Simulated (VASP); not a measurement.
# 1T-PbI₂ monolayer: electron bands

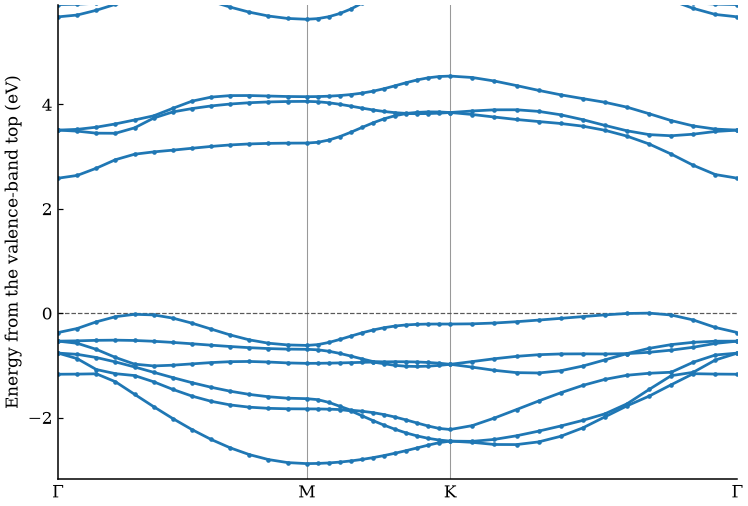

1T-PbI₂ monolayer, a = 4.535 Å in the plane. The bands below were taken from a PBE calculation by VASP (a plane-wave cutoff of 350 eV and 9 × 9 × 1 k-points). Dots are the computed points. Zero is the top of the valence band.

On the lines shown, the highest filled state is between Γ and K (about 31 % of the way from Γ), the lowest empty one at Γ. That makes an indirect gap of 2.59 eV. Vertical transitions start at 2.93 eV, between Γ and K (about 8 % of the way from Γ). The top valence bands (6 of them) reach down to −2.9 eV. PBE as a rule gives too small a gap, so the measured one is probably larger. Spin–orbit coupling is left out.

| point | highest filled (eV) | lowest empty (eV) | difference (eV) |
| --- | --- | --- | --- |
| Γ | −0.37 | 2.59 | 2.96 |
| M | −0.62 | 3.26 | 3.88 |
| K | −0.21 | 3.84 | 4.05 |

The run (VASP, SCF and bands, PBE+D3(BJ), PbI2, 3 atoms, k-mesh 9×9×1, cutoff 350 eV) took 15 s on 4 MPI ranks of Intel Xeon 6975P-C (Granite Rapids), shared host.
